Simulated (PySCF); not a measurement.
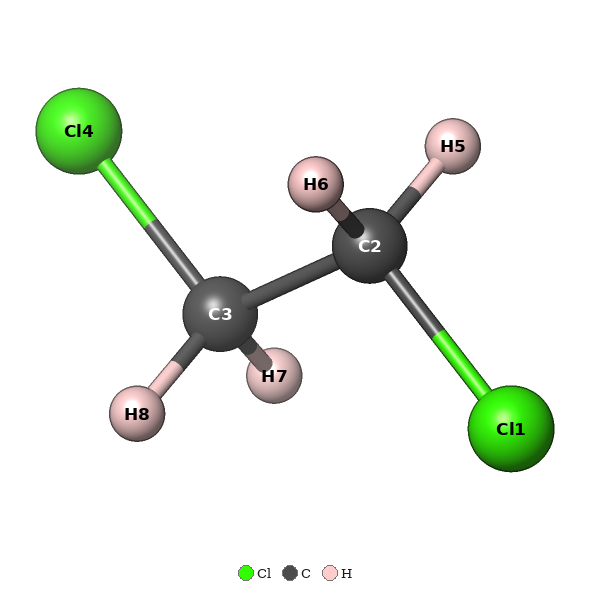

Computed geometry: PBE0-D3(BJ)/def2-SVP optimisation. No frequency run is at hand to confirm it as a minimum.

> How are the neighbours of atom 2 arranged?

C2 has 4 neighbours (Cl1 at 1.78, C3 at 1.51, H5 at 1.10, H6 at 1.10 Å); the arrangement is tetrahedral.

> What is the dihedral angle Cl1–C2–C3–Cl4?

180° in size, that is anti.

Time and hardware: the PBE0-D3(BJ)/def2-SVP geometry optimisation behind this (8 atoms in its input) needed 5 s on one thread (processor not recorded).
